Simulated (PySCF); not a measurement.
```xyz
23
charge 0, multiplicity 1
Si   -0.8454    0.0321   -0.8396
S    -0.6335   -0.0560    1.7188
C    -1.6956   -1.4159    2.2364
C    -1.6247    1.3184    2.3302
H    -2.6474   -1.3659    1.6885
H    -1.8537   -1.3407    3.3211
H    -1.1772   -2.3489    1.9919
H    -2.5792    1.3518    1.7858
H    -1.7843    1.1808    3.4085
H    -1.0612    2.2390    2.1448
Cl   -0.6560    0.0860   -2.9501
S     1.7123    0.0065   -0.6292
C     2.2882    1.3914   -1.6266
C     2.2693   -1.3440   -1.6826
H     1.7466    1.4034   -2.5834
H     3.3706    1.2832   -1.7806
H     2.0739    2.3095   -1.0696
H     1.7423   -1.2971   -2.6464
H     3.3565   -1.2577   -1.8160
H     2.0221   -2.2813   -1.1730
Cl   -2.9570    0.0509   -0.6510
Cl   -0.5836    2.1522   -0.5419
Cl   -0.6257   -2.1078   -0.6578
```

Work out the structure from the coordinates.

The molecule is C₄H₁₂Cl₄S₂Si. Coordination: 1 Si octahedral; 2 S trigonal pyramidal; 4 C tetrahedral.

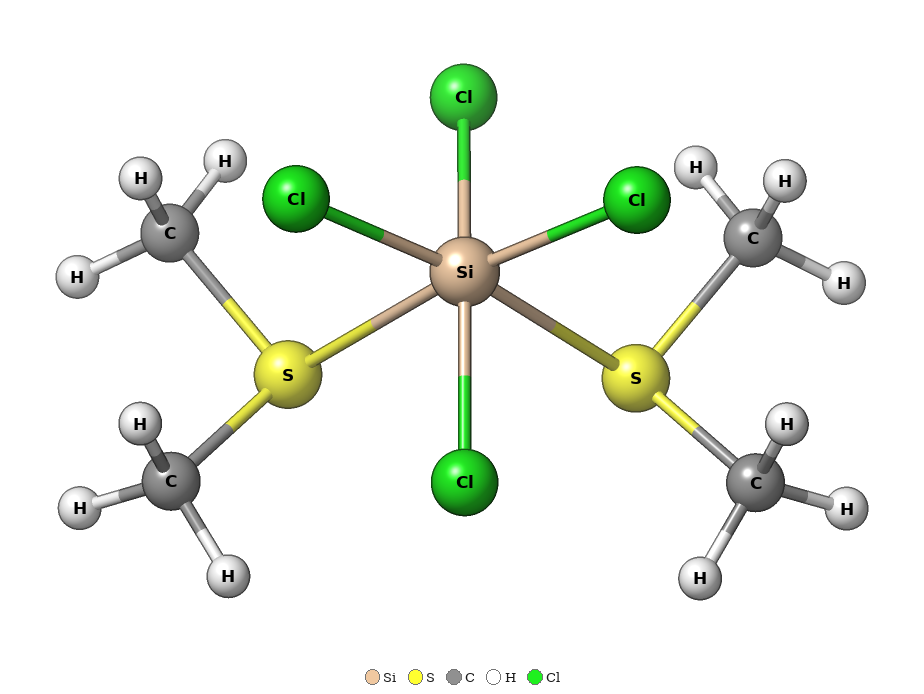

Source: calculation with PySCF.

Timing: the TDDFT wB97X-D/def2-SVPD run behind this (23 atoms in its input) took 76 s of wall time on 2 threads of AMD EPYC 9R45, with a peak memory of 2.5 GiB. The host was shared with other jobs.
